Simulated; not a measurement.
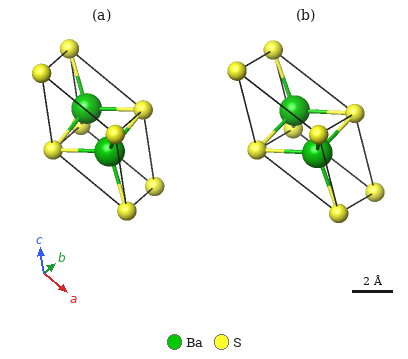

The structure of a crystal of Ba2S (a generated structure, set up in I4/mmm) (coarse preliminary run) before (left) and after (right) a relaxation, at one scale.

A ball-and-stick model of the cell of the calculation, seen slightly off an axis.

Level of theory: DFT PBE, scalar-relativistic, plane waves, PAW. Set-up: plane-wave cutoff 420 eV; k-point mesh 4 × 4 × 4; occupations gaussian; smearing width 0.1 eV; no spin polarisation; cell and atoms relaxed; force threshold 0.04 eV/Å; at most 70 steps.

Q: Describe what moved and what it gained.

A: No atom moves by more than 0.005 Å relative to the cell. Cell: a = b = c 5.028 → 5.345 Å (+6.3 %), α 114.5° → 119.6°, β 114.5° → 119.6°, γ 99.8° → 90.7°. Volume +13.4 %. Among the contacts that change: Ba–Ba 3.239 → 3.756 Å, Ba–S 3.165 → 3.280 Å. Bond angles that change, for instance: S–Ba–S 118.5° → 110.1°, S–Ba–S 105.2° → 109.1°. The space group stays I4/mmm (No. 139). Over 4 accepted moves (5 points after the start) the energy falls by 138 meV per atom. All forces vanish by symmetry, so only the cell relaxes. The pressure goes from 3.74 to 0.03 GPa. The SCF was repeated once at an unchanged geometry on a basis and grid sized afresh for the cell, which shifted the energy by 0.8 meV per atom at most. Cost: 11 s on 1 thread of Intel(R) Xeon(R) Platinum 8488C (Sapphire Rapids) (shared host), peak memory 0.42 GiB.
